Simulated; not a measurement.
# TaBrF4: what a guessed cell relaxes into, part 3 of 4

Aim: relax a trial structure of TaBrF4 and see where it ends.

DFT PBE, scalar-relativistic, plane waves, PAW. The steps go on from the part before.

## Step 5: Full relaxation

The end of the coarse run is made exact in the group found at a tolerance of 0.06 Å and reduced to its primitive cell.

input.yaml

```yaml
crystal:
  lattice:
    - [3.87358667, 0.0, 0.0]
    - [0.0, 3.87358667, 0.0]
    - [0.0, 0.0, 9.2092082571]
  atoms:
    - { symbol: Ta, position: [0.5, 0.5, 0.5], spin: 2.27 }
    - { symbol: Br, position: [0.0, 0.0, 0.0] }
    - { symbol: F, position: [0.5, 0.0, 0.0] }
    - { symbol: F, position: [0.0, 0.5, 0.0] }
    - { symbol: F, position: [0.0, 0.0, 0.3722196877] }
    - { symbol: F, position: [0.0, 0.0, 0.6277803123] }
basis:
  ecutwfc: 420
kpoints:
  mp_grid: { grid: [10, 10, 4] }
hamiltonian:
  xc: pbe
scf:
  occupations: { method: gaussian, width: 0.1 }
output:
  forces: true
  stress: true
  eigenvalues: true
  populations: true
  write_density: true
  write_potential: true
  elf: true
  volumetric_format: npy
magnetization:
  spin_polarized: true
relax:
  adjacent_minimum: "off"
  f_tol: 0.01
  max_steps: 80
  cell: { stress_tol: 0.05 }
```

Run with:

```bash
> dft run input.yaml --threads 1 --pin off --max-ram 2560MiB --backend cpu --events-out ev --progress --plain --runs-dir out
```

Output:

```text
Warning: RAYON_NUM_THREADS=1 ignored (pool sized by the plan → 1); use --threads N
Engine: dft, x86_64-unknown-linux-gnu
Pseudopotentials: kind: paw
Pseudopotential: Ta, paw, valence charge 13, recommended cutoff 420 eV (normal), Ta.paw
Pseudopotential: Br, paw, valence charge 7, recommended cutoff 420 eV (normal), Br.paw
Pseudopotential: F, paw, valence charge 7, recommended cutoff 420 eV (normal), F.paw
Functional definition: PBE
  parameter kappa = 0.804
  parameter beta = 0.06672455060314922
  exchange = pbe_x(kappa = kappa, mu = beta*pi^2/3)
  correlation = pbe_c(beta = beta)
Crystal: 6 atoms, lattice volume = 138.181 Å³
Basis set: ecut = 420 eV, 2727 PW (Γ), exchange–correlation on 54×54×128 points (8 copies of the dense FFT grid, shifted against one another)
Bands: 32, of which v1, the nominal top of the filled ones, is band 24 counted from 1 (23 counted from 0)
Symmetry: 16 space group operations
Space group: P4/mmm (ITA 123), of the structure as read, at distance tolerance 5.2e-5 Å
Magnetic group: BNS 123.339 (UNI 999), of the structure as read, at distance tolerance 5.2e-5 Å
k-points: 63 of 400
Non-local potential: Ta, projectors of the file, l = 0: 3, l = 1: 2, l = 2: 2, l = 3: 1
Non-local potential: Br, projectors of the file, l = 0: 2, l = 1: 2, l = 2: 2
Non-local potential: F, projectors of the file, l = 0: 2, l = 1: 2, l = 2: 1
PAW form: soft (Blöchl's): semilocal exchange-correlation on the pseudo side does not see the compensation charge
PAW one-centre angular grid: Ta, 590 points (default); XC on 64 Gauss nodes
PAW one-centre angular grid: Br, 110 points (default); XC on 64 Gauss nodes
PAW one-centre angular grid: F, 110 points (default); XC on 64 Gauss nodes
Starting moments: Σ|m| = 2.27 μB on 1 of 6 sites
Initial wavefunctions: pseudopotential atomic-orbital guess
Functional: x = pbe(κ = 0.804, μ = 0.2195149727645171), c = pbe(β = 0.06672455060314922)
SCF iter   1: F=—  HF=-15943.481678 eV  |F-HF|=—  |Δ(HF+E_count)|=         —  Δρ=7.21e-2 (↑7.21e-2 ↓6.38e-2)  dr2=8.91e1  dr2_m=1.42e-1  M=2.648 μB ∫|m|=2.664 μB  β_m=0.30  ethr=3.10e-3  ⟨swp⟩=6.0  Hψ=17602  notcnv=0
Mixer restart at iter 1: flushing history
preconditioner: auto → none  [metal: Δε(μ)=0.018 eV  Ē_g=9.543 eV  σ=0.100 eV  W_gap=0.10  n_scr=26 (ndim 8)  ℏωp=20.0 eV  f_vac=0.245  D(μ)=8.58/eV (n_scr^D=84)  sad-step TF]
SCF iter   2: F=—  HF=-15939.767545 eV  |F-HF|=—  |Δ(HF+E_count)|=    3.71e0  Δρ=3.78e-2 (↑3.78e-2 ↓2.82e-2)  dr2=2.29e1  dr2_m=1.49e-1  M=3.052 μB ∫|m|=3.052 μB  β_m=0.41  ethr=3.10e-3  ⟨swp⟩=3.0  Hψ=9309  notcnv=0  defer=205
SCF iter   3: F=—  HF=-15938.050703 eV  |F-HF|=—  |Δ(HF+E_count)|=    1.72e0  Δρ=3.19e-2 (↑3.19e-2 ↓2.16e-2)  dr2=1.14e1  dr2_m=1.29e-1  M=2.290 μB ∫|m|=2.706 μB  β_m=0.32  ethr=3.10e-3  ⟨swp⟩=3.2  Hψ=9589  notcnv=0  defer=146
SCF iter   4: F=—  HF=-15937.300397 eV  |F-HF|=—  |Δ(HF+E_count)|=   7.50e-1  Δρ=1.22e-2 (↑1.22e-2 ↓1.08e-2)  dr2=9.25e-1  dr2_m=4.59e-2  M=2.862 μB ∫|m|=2.901 μB  β_m=0.37  ethr=3.10e-3  ⟨swp⟩=2.2  Hψ=6976  notcnv=0  defer=150
SCF iter   5: F=—  HF=-15937.498302 eV  |F-HF|=—  |Δ(HF+E_count)|=   1.98e-1  Δρ=8.53e-3 (↑8.53e-3 ↓6.63e-3)  dr2=1.86e-1  dr2_m=2.30e-2  M=2.873 μB ∫|m|=2.917 μB  β_m=0.38  ethr=1.93e-3  ⟨swp⟩=2.9  Hψ=7614  notcnv=0  defer=136
SCF iter   6: F=—  HF=-15937.613697 eV  |F-HF|=—  |Δ(HF+E_count)|=         —  Δρ=3.84e-3 (↑3.84e-3 ↓2.61e-3)  dr2=3.73e-2  dr2_m=6.85e-3  M=2.962 μB ∫|m|=2.978 μB  β_m=0.38  ethr=3.87e-4  ⟨swp⟩=2.9  Hψ=7604  notcnv=0  defer=136
SCF iter   7: F=—  HF=-15937.626780 eV  |F-HF|=—  |Δ(HF+E_count)|=   1.31e-2  Δρ=2.58e-3 (↑2.58e-3 ↓1.41e-3)  dr2=2.57e-2  dr2_m=3.00e-3  M=2.911 μB ∫|m|=2.933 μB  β_m=0.67  ethr=7.77e-5  ⟨swp⟩=1.1  Hψ=5057  notcnv=0  defer=136
SCF iter   8: F=—  HF=-15937.645333 eV  |F-HF|=—  |Δ(HF+E_count)|=   1.86e-2  Δρ=2.17e-3 (↑2.17e-3 ↓1.64e-3)  dr2=7.11e-2  dr2_m=1.53e-3  M=2.994 μB ∫|m|=3.007 μB  β_m=0.51  ethr=5.35e-5  ⟨swp⟩=2.0  Hψ=4963  notcnv=0  defer=139  recentre
SCF iter   9: F=—  HF=-15937.638497 eV  |F-HF|=—  |Δ(HF+E_count)|=   6.84e-3  Δρ=1.09e-3 (↑1.09e-3 ↓6.12e-4)  dr2=2.46e-3  dr2_m=6.20e-4  M=2.937 μB ∫|m|=2.956 μB  β_m=0.47  ethr=5.35e-5  ⟨swp⟩=1.0  Hψ=4536  notcnv=0  defer=140
SCF iter  10: F=—  HF=-15937.640774 eV  |F-HF|=—  |Δ(HF+E_count)|=   2.28e-3  Δρ=3.66e-4 (↑3.66e-4 ↓1.91e-4)  dr2=2.23e-4  dr2_m=7.84e-5  M=2.944 μB ∫|m|=2.962 μB  β_m=0.63  ethr=5.13e-6  ⟨swp⟩=2.2  Hψ=6454  notcnv=0  defer=140
SCF iter  11: F=—  HF=-15937.641026 eV  |F-HF|=—  |Δ(HF+E_count)|=   2.52e-4  Δρ=9.20e-5 (↑9.20e-5 ↓6.89e-5)  dr2=2.82e-5  dr2_m=4.97e-6  M=2.948 μB ∫|m|=2.966 μB  β_m=0.57  ethr=4.66e-7  ⟨swp⟩=2.0  Hψ=6281  notcnv=0  defer=140
SCF iter  12: F=—  HF=-15937.640927 eV  |F-HF|=—  |Δ(HF+E_count)|=   9.85e-5  Δρ=3.39e-5 (↑3.39e-5 ↓2.07e-5)  dr2=5.63e-6  dr2_m=6.50e-7  M=2.951 μB ∫|m|=2.968 μB  β_m=0.61  ethr=5.87e-8  ⟨swp⟩=2.0  Hψ=6577  notcnv=0  defer=142
SCF iter  13: F=—  HF=-15937.640929 eV  |F-HF|=—  |Δ(HF+E_count)|=   2.01e-6  Δρ=1.26e-5 (↑1.26e-5 ↓9.30e-6)  dr2=5.75e-7  dr2_m=9.12e-8  M=2.951 μB ∫|m|=2.968 μB  β_m=0.66  ethr=1.17e-8  ⟨swp⟩=2.0  Hψ=4432  notcnv=0  defer=142
SCF iter  14: F=—  HF=-15937.640930 eV  |F-HF|=—  |Δ(HF+E_count)|=   3.38e-7  Δρ=9.99e-6 (↑9.99e-6 ↓5.75e-6)  dr2=3.41e-7  dr2_m=1.16e-8  M=2.951 μB ∫|m|=2.968 μB  β_m=0.51  ethr=1.20e-9  ⟨swp⟩=2.0  Hψ=5984  notcnv=0  defer=142
SCF iter  15: F=—  HF=-15937.640929 eV  |F-HF|=—  |Δ(HF+E_count)|=   2.84e-8  Δρ=3.51e-6 (↑3.51e-6 ↓1.25e-6)  dr2=2.00e-8  dr2_m=5.05e-9  M=2.951 μB ∫|m|=2.969 μB  β_m=0.65  ethr=2.08e-10  ⟨swp⟩=12.0  Hψ=28325  notcnv=0
SCF iter  16: F=-15937.640929 eV  HF=-15937.640929 eV  |F-HF|=1.82e-12  |Δ(HF+E_count)|=   7.50e-9  Δρ=1.28e-6 (↑1.28e-6 ↓5.60e-7)  dr2=1.27e-9  dr2_m=9.07e-10  M=2.951 μB ∫|m|=2.969 μB  ethr=4.16e-11  ⟨swp⟩=7.3  Hψ=21247  notcnv=0
SCF 1 converged in 16 iterations: F = -15937.640929 eV  dr2 = 1.27e-9
relax step   1: F+E_penalty+E_count = -15937.64092949 eV  Δ(F+E_penalty+E_count) = +0.000e0 eV  max|allowed force component| = 8.609e-3 eV/Å  Δτ_max = 0.0000 Å  P = +0.237 GPa  Ω = 138.181 Å³  (16 SCF iters, dr2 threshold 1.00e-7 eV, accepted)
[... from here on, the SCF cycles and remarks between the steps are left out ...]
relax step   2: F+E_penalty+E_count = -15937.63912163 eV  Δ(F+E_penalty+E_count) = +1.808e-3 eV  max|allowed force component| = 2.010e-2 eV/Å  Δτ_max = 0.0179 Å  P = +0.054 GPa  Ω = 140.228 Å³  energy of the carried Pulay correction = -5.183e-3 eV  (10 SCF iters, dr2 threshold 4.09e-7 eV, accepted)
relax step   3: F+E_penalty+E_count = -15937.63696150 eV  Δ(F+E_penalty+E_count) = +2.160e-3 eV  max|allowed force component| = 2.595e-2 eV/Å  Δτ_max = 0.0032 Å  P = -0.041 GPa  Ω = 141.219 Å³  energy of the carried Pulay correction = -7.709e-3 eV  (10 SCF iters, dr2 threshold 9.13e-8 eV, accepted)
relax step   4: F+E_penalty+E_count = -15937.63725841 eV  Δ(F+E_penalty+E_count) = -2.969e-4 eV  max|allowed force component| = 1.184e-3 eV/Å  Δτ_max = 0.0022 Å  P = -0.008 GPa  Ω = 141.130 Å³  energy of the carried Pulay correction = -7.489e-3 eV  (7 SCF iters, dr2 threshold 4.21e-8 eV, accepted)
relax step   5: F+E_penalty+E_count = -15937.64665641 eV  Δ(F+E_penalty+E_count) = -9.398e-3 eV  max|allowed force component| = 1.855e-3 eV/Å  Δτ_max = 0.0000 Å  P = +0.120 GPa  Ω = 141.130 Å³  stress off target by 2.39e-1 GPa  SCF on the basis re-selected at this cell (its energy is not comparable with the rows above)  (13 SCF iters)
relax step   6: F+E_penalty+E_count = -15937.64405255 eV  Δ(F+E_penalty+E_count) = +2.604e-3 eV  max|allowed force component| = 4.169e-3 eV/Å  Δτ_max = 0.0113 Å  P = +0.043 GPa  Ω = 142.694 Å³  energy of the carried Pulay correction = -4.097e-3 eV  (11 SCF iters, dr2 threshold 1.43e-7 eV, accepted)
relax step   7: F+E_penalty+E_count = -15937.64024261 eV  Δ(F+E_penalty+E_count) = +3.810e-3 eV  max|allowed force component| = 8.281e-4 eV/Å  Δτ_max = 0.0103 Å  P = -0.047 GPa  Ω = 144.088 Å³  energy of the carried Pulay correction = -7.979e-3 eV  (11 SCF iters, dr2 threshold 1.12e-8 eV, accepted)
relax step   8: F+E_penalty+E_count = -15937.64211800 eV  Δ(F+E_penalty+E_count) = -1.875e-3 eV  max|allowed force component| = 3.020e-5 eV/Å  Δτ_max = 0.0043 Å  P = -0.001 GPa  Ω = 143.464 Å³  energy of the carried Pulay correction = -6.215e-3 eV  (11 SCF iters, accepted)
relax step   9: F+E_penalty+E_count = -15937.64914580 eV  Δ(F+E_penalty+E_count) = -7.028e-3 eV  max|allowed force component| = 4.909e-4 eV/Å  Δτ_max = 0.0000 Å  P = +0.043 GPa  Ω = 143.464 Å³  stress off target by 1.26e-1 GPa  SCF on the basis re-selected at this cell (its energy is not comparable with the rows above)  (15 SCF iters)
relax step  10: F+E_penalty+E_count = -15937.64670164 eV  Δ(F+E_penalty+E_count) = +2.444e-3 eV  max|allowed force component| = 2.727e-4 eV/Å  Δτ_max = 0.0088 Å  P = +0.010 GPa  Ω = 144.621 Å³  energy of the carried Pulay correction = -2.991e-3 eV  (12 SCF iters, dr2 threshold 3.95e-8 eV, accepted)
relax step  11: F+E_penalty+E_count = -15937.64582601 eV  Δ(F+E_penalty+E_count) = +8.756e-4 eV  max|allowed force component| = 1.358e-4 eV/Å  Δτ_max = 0.0025 Å  P = -0.000 GPa  Ω = 144.957 Å³  energy of the carried Pulay correction = -3.895e-3 eV  (12 SCF iters, accepted)
relax step  12: F+E_penalty+E_count = -15937.65009007 eV  Δ(F+E_penalty+E_count) = -4.264e-3 eV  max|allowed force component| = 4.421e-4 eV/Å  Δτ_max = 0.0000 Å  P = +0.020 GPa  Ω = 144.957 Å³  stress off target by 6.98e-2 GPa  SCF on the basis re-selected at this cell (its energy is not comparable with the rows above)  (15 SCF iters)
relax step  13: F+E_penalty+E_count = -15937.64825763 eV  Δ(F+E_penalty+E_count) = +1.832e-3 eV  max|allowed force component| = 1.668e-4 eV/Å  Δτ_max = 0.0060 Å  P = +0.002 GPa  Ω = 145.755 Å³  energy of the carried Pulay correction = -2.025e-3 eV  (12 SCF iters, dr2 threshold 1.22e-8 eV, accepted)
relax step  14: F+E_penalty+E_count = -15937.65033756 eV  Δ(F+E_penalty+E_count) = -2.080e-3 eV  max|allowed force component| = 2.888e-4 eV/Å  Δτ_max = 0.0000 Å  P = +0.012 GPa  Ω = 145.755 Å³  stress off target by 4.33e-2 GPa  SCF on the basis re-selected at this cell (its energy is not comparable with the rows above)  (13 SCF iters)
basis re-selected at this cell: Δ(F+E_penalty+E_count) = -2.080e-3 eV, ΔP = +0.010 GPa vs the last step (what re-selecting the basis moved, of the pressure what is left beyond the Pulay correction that the steps carried, after the strain that the cell walked since its last selection, with what the two solves' SCF thresholds leave and, on support functions, any second-order correction that the steps lacked; it is no measure of the basis error at this ecutwfc). This SCF's stress stands 4.33e-2 GPa from its target on what of the cell is left free (relax.cell.stress_tol is 5.00e-2 GPa) and its largest allowed force component is 2.89e-4 eV/Å (relax.f_tol is 1.00e-2 eV/Å): within both
SCF converged after 13 iterations
Magnetization: 2.9413 μB (25.4706 up, 22.5294 down)
Absolute magnetization: 2.9608 μB (∫|ρ↑−ρ↓|, with the PAW one-centre terms)
Spin contamination: 0.0372 ħ² per cell (⟨S²⟩ above its minimum at these occupations)
Per-site moments (μB) at R_I (Å): [(2.040740045533803, 1.2307956611588258), (0.000702174019842263, 0.7995998078984814), (0.00027825729588422735, 0.7995998078984814), (0.00027825729588425174, 0.7995998078984814), (0.006457540171901051, 0.9718811736931934), (0.006457540171900972, 0.9718811736931934)]
Free energy (F): -15937.650338 eV
Harris-Foulkes:  -15937.650338 eV  (|F-HF|=7.28e-12)
Internal energy: -15937.631409 eV  (E = F + TS)
E sigma→0 (E₀):  -15937.640873 eV
Entropy (-TS):   -0.018929 eV (-3.155 meV/atom)
Fermi energy:    2.158588 eV
--- Per-component energies (eV) ---
  E_band       = -591.066033
  E_kinetic    = 1311.022900
  E_local      = -4725.001172  (includes V_loc(G=0)·N_el)
  E_nonlocal   = 376.621198
  E_hartree    = 1767.233444
  E_xc         = -792.460842
  E_vxc        = -704.142334  (∫ρ·V_xc dr)
  E_paw        = -11442.179410  (= ΣΔE_a)
  E_vpaw       = -384.041760  (= ΣTr[D̂ρ^β])
  E_aug_tail   = 0.008230  (compensation charges beyond the density's cutoff)
  E_ewald      = -2432.875757
  E_smearing   = -0.018929  (= −TS)
  E_closure    = -0.000000  (closes the sum)
  Σ components = -15937.650338   (vs F -15937.650338, Δ=0.00e0)
--- Forces (eV/Å), atoms counted from 1 ---
  atom   1  Ta    -0.00000000    -0.00000000     0.00000000
  atom   2  Br     0.00000000    -0.00000000    -0.00000000
  atom   3  F      0.00000000    -0.00000000     0.00000000
  atom   4  F      0.00000000    -0.00000000     0.00000000
  atom   5  F      0.00000000     0.00000000    -0.00028884
  atom   6  F      0.00000000     0.00000000     0.00028884
  max |Σ_I F_I| component: 1.36e-20 eV/Å
--- Stress (GPa, compression-positive) ---
       -0.003318      -0.000000      -0.000000
       -0.000000      -0.003318       0.000000
       -0.000000       0.000000       0.043333
  P = ⅓ Tr σ = 0.0122 GPa (0.122 kbar)
--- Band table (eV; the first three rows and the last of 126) ---
  k-point 0 ↑: bands = ["-67.9599", "-34.5328", "-34.5328", "-34.3598", "-23.4362", "-22.0537", "-19.6776", "-19.2422", "-11.9207", "-8.2110", "-8.2110", "-4.6261", "-2.7805", "-2.7805", "-2.6795", "-2.1947", "-1.3139", "-1.3139", "-1.0006", "-1.0006", "0.1367", "0.2616", "0.4652", "1.2461", "1.6275", "2.5872", "2.5872", "2.6301", "5.4128", "6.4398", "6.4398", "7.5793"]
[... 3 lines left out ...]
--- Relaxed structure (10 steps of the walk, 10 accepted, 4 SCFs on fresh bases) ---
  F+E_penalty+E_count = -15937.65033756 eV   max|allowed force component| = 2.888e-4 eV/Å   (the final SCF, on the basis selected at the relaxed cell)
  cell:  # Å, volume = 145.7554 Å³
    - [3.876847553447183, -3.607537232990827e-35, 0.0]
    - [-3.607537232990827e-35, 3.876847553447183, 0.0]
    - [0.0, 0.0, 9.697667663875288]
  atoms:
    - { symbol: Ta, position: [0.49999999999999994, 0.49999999999999994, 0.5] }
    - { symbol: Br, position: [-2.1818054611804964e-35, 3.81150863634295e-36, 0.0] }
    - { symbol: F, position: [0.49999999999999994, 1.675121629985119e-36, 0.0] }
    - { symbol: F, position: [4.789674467378947e-36, 0.49999999999999994, 0.0] }
    - { symbol: F, position: [-8.426185493826118e-37, -2.015001380996591e-36, 0.37852359689710957] }
    - { symbol: F, position: [-5.0122147805412195e-36, -3.034640634031012e-36, 0.6214764031028903] }
--- Löwdin populations: 6 sites ---
  site symbol       q [e]    m [muB]
     0     Ta     11.7932     2.8963
     1     Br      5.9496     0.0006
     2      F      7.4173     0.0002
     3      F      7.4173     0.0002
     4      F      7.5734     0.0026
     5      F      7.5734     0.0026
  spilling = 0.005746 (of n_electrons = 48.000000)
```

It took 10 min on 1 thread of Intel Xeon Platinum 8488C (Sapphire Rapids), shared host; peak memory 0.76 GiB.

Relaxation path:

| step | E - E(step 1) (eV/cell) | largest force component (eV/Å) | pressure (GPa) | volume (Å³) |
| --- | --- | --- | --- | --- |
| 1 | 0.0000 | 0.0086 | 0.24 | 138.18 |
| 2 | 0.0018 | 0.0201 | 0.05 | 140.23 |
| 3 | 0.0040 | 0.0259 | -0.04 | 141.22 |
| 4 | 0.0037 | 0.0012 | -0.01 | 141.13 |
| 5 | -0.0057 | 0.0019 | 0.12 | 141.13 |
| 6 | -0.0031 | 0.0042 | 0.04 | 142.69 |
| 7 | 0.0007 | 0.0008 | -0.05 | 144.09 |
| 8 | -0.0012 | 0.0000 | 0.00 | 143.46 |
| 9 | -0.0082 | 0.0005 | 0.04 | 143.46 |
| 10 | -0.0058 | 0.0003 | 0.01 | 144.62 |
| 11 | -0.0049 | 0.0001 | 0.00 | 144.96 |
| 12 | -0.0092 | 0.0004 | 0.02 | 144.96 |
| 13 | -0.0073 | 0.0002 | 0.00 | 145.76 |
| 14 | -0.0094 | 0.0003 | 0.01 | 145.76 |

Step 1 is the start. Steps 5, 9, 12, 14 each repeat the geometry before them on a plane-wave basis chosen anew, so the energy can jump there without any move. The walk judges its steps with a correction for the finite basis (Pulay term) that this column leaves out, so accepted steps can climb here and lower ones be refused.

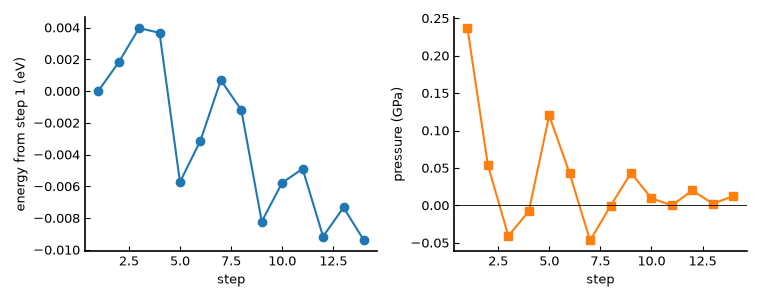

Energy and pressure along the relaxation.

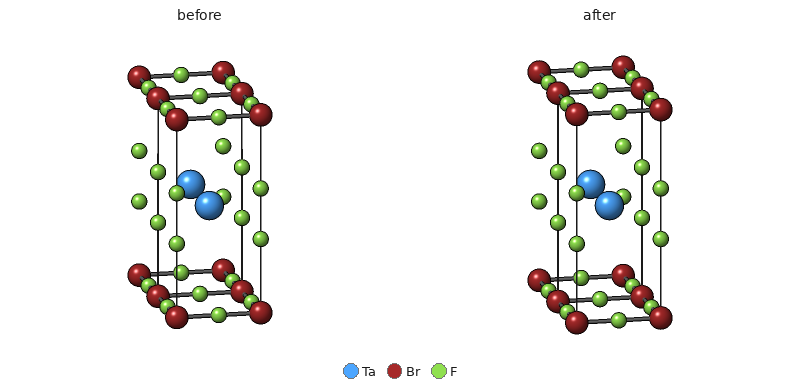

The structure before (left) and after (right) the relaxation, drawn at the same scale.

|  | before | after | change |
| --- | --- | --- | --- |
| a (Å) | 3.874 | 3.877 | +0.1 % |
| b (Å) | 3.874 | 3.877 | +0.1 % |
| c (Å) | 9.209 | 9.698 | +5.3 % |
| volume (Å³/atom) | 23.03 | 24.29 | +5.5 % |
| shortest distance (Å) | 1.937 | 1.938 | +0.1 % |
| space group (0.01 Å) | P4/mmm | P4/mmm | same |

The run keeps the 16 symmetry operations of the start, so it could not have lowered the symmetry.

Site by site:

| atom | moment in the atom's sphere (μB) | Löwdin electrons |
| --- | --- | --- |
| Ta1 | 2.04 | 11.79 |
| Br2 | 0.00 | 5.95 |
| F3 | 0.00 | 7.42 |
| F4 | 0.00 | 7.42 |
| F5 | 0.01 | 7.57 |
| F6 | 0.01 | 7.57 |

The Löwdin counts miss 0.28 of the 48 electrons, which the atomic orbitals do not span, so they are no charges.

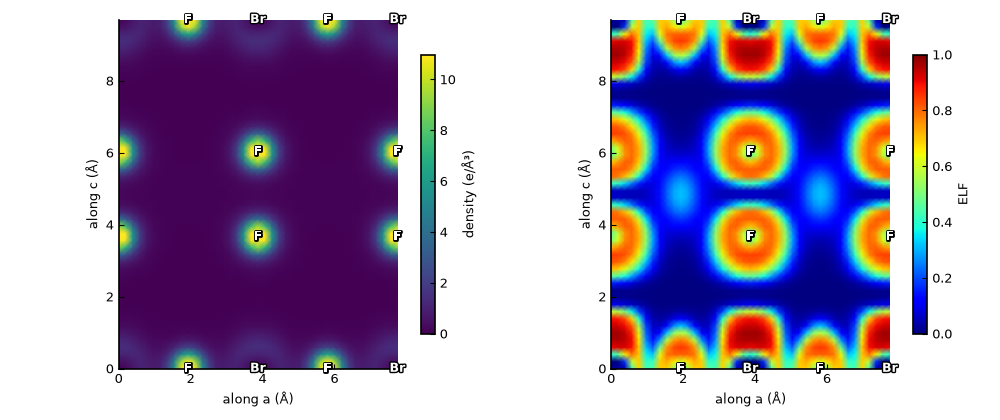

Density (left) and ELF (right) in a lattice plane of the grid's cell (edges 3.88 and 9.70 Å, at 0.000 of the third edge), which holds Br and F. Only atoms in the plane are labelled; the density scale stops at 10.98 e/Å³. Both are smooth fields of the valence electrons: close to the nuclei they are not physical.

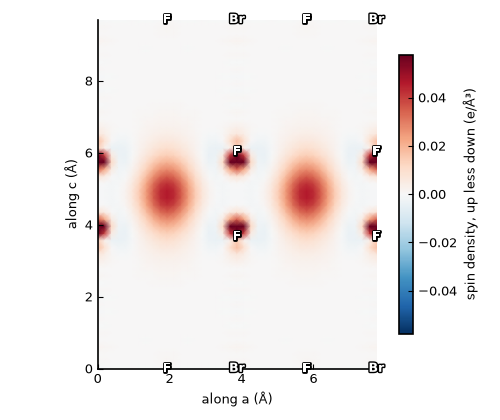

Spin density in a lattice plane of the grid's cell (edges 3.88 and 9.70 Å, at 0.000 of the third edge), which holds Br and F.

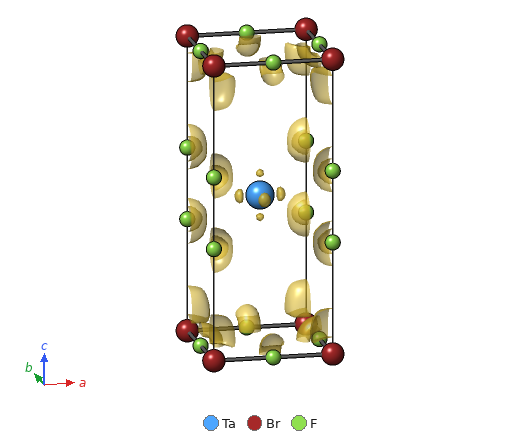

Surface of ELF = 0.79, drawn in one cell.

Outside the cores ELF peaks at 0.97 beside Br, off the lines to its neighbours, 1.0 Å from Br; 0.85 beside F, off the lines to its neighbours, 0.6 Å from F; 0.84 in the shell around F, 0.5 Å from F.

(Continued in part 4 of 4.)
